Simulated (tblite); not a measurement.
```xyz
20
charge 0, multiplicity 1
C     2.8509   -1.2776   -0.2430
C     1.5589   -0.9806   -0.3367
C     1.0029    0.3292   -0.1102
C     1.5964    1.5403    0.2217
C     0.5394    2.4453    0.3202
N    -0.6156    1.8546    0.0711
N    -0.3328    0.5834   -0.1905
C    -1.3616   -0.3463   -0.5024
C    -2.7376   -0.0726    0.0167
C    -1.9325   -1.1884    0.6065
H     3.5886   -0.5372    0.0133
H     3.2110   -2.2759   -0.4201
H     0.8456   -1.7539   -0.5904
H     2.6376    1.7374    0.3709
H     0.5707    3.4895    0.5614
H    -1.2575   -0.7919   -1.4865
H    -3.5762   -0.3138   -0.6173
H    -2.8630    0.8267    0.5975
H    -2.2073   -2.2081    0.3835
H    -1.5230   -1.0494    1.5954
```

Work out the structure from the coordinates.

The molecule is C8H10N2. Its SMILES string is `C=Cc1ccnn1C1CC1`. Independent rings (smallest set): 1 of 3 members, 1 of 5 members, 1 of them aromatic. Among its groups: alkene. The point group is C1. Coordination, clear cases only: 5 C trigonal planar; 1 N bent; 1 N trigonal planar.

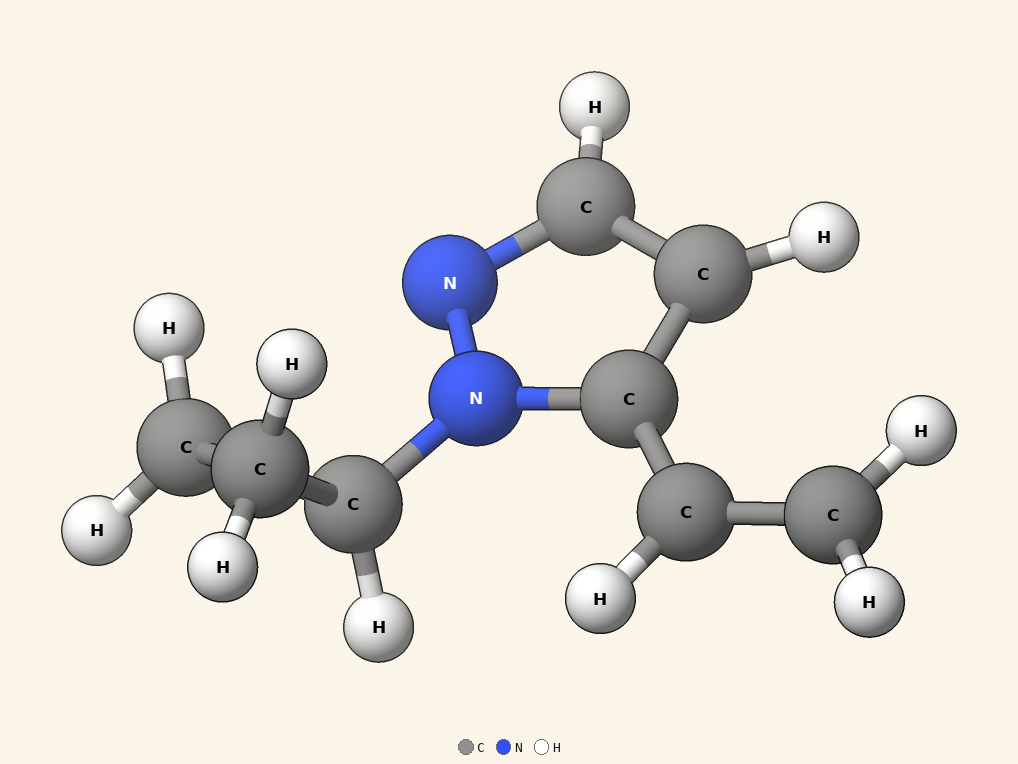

(Drawn from a calculation with tblite.)

The GFN2-xTB harmonic vibrations run behind this (20 atoms in its input) took 0.78 s of wall time on one thread of Arm Neoverse V1, with a peak memory of 0.18 GiB. The host was shared with other jobs.
